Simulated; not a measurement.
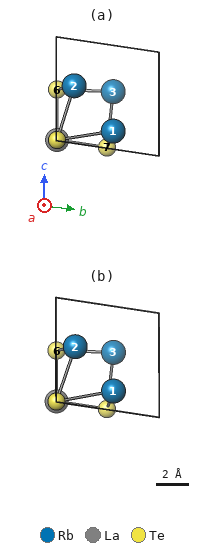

The structure of crystalline Rb3LaTe3 (built on the Tl3SbS3-160 type type) before (top) and after (bottom) a relaxation, at one scale.

A ball-and-stick model of the cell of the calculation, seen along the a axis.

Method: DFT, r2SCAN+rVV10, plane waves, PAW. Settings: plane-wave cutoff 500 eV; k-point mesh 4 × 4 × 4; occupations fermi dirac; smearing width 0.03 eV; no spin polarisation; cell and atoms relaxed; force threshold 0.01 eV/Å; at most 120 steps.

What changed between the two?

After 5 accepted moves (6 points after the start) the energy has fallen by 24.0 meV per cell of the calculation. The largest force component goes from 0.12 to 0.0089 eV/Å. The pressure goes from 0.68 to −0.01 GPa. At 1 point the geometry stayed and the basis and grid were re-selected for the new cell (energy shift of 0.4 meV per cell of the calculation at most each time). The largest moves relative to the cell, 0.081 Å, are those of Rb atoms. Largest moves by element: Rb 0.081 Å, La 0.045 Å, Te 0.041 Å. The drawn cell changes as follows: a = b = c 6.636 → 6.666 Å (+0.5 %), α 97.4° → 97.6°, β 97.4° → 97.6°, γ 97.4° → 97.6°; the volume changes by +1.2 %. Some distances before and after: Rb–Te 4.124 → 4.040 Å, Rb–Te 3.608 → 3.678 Å, Rb–Te 3.388 → 3.423 Å, La–Te 3.230 → 3.254 Å. Bond angles that change, for instance: Te–Rb–Te 143.1° → 139.7°. The space group stays R3m (No. 160). Cost: 110 s on 4 threads of Arm Neoverse V1 (shared host), peak memory 1.6 GiB.
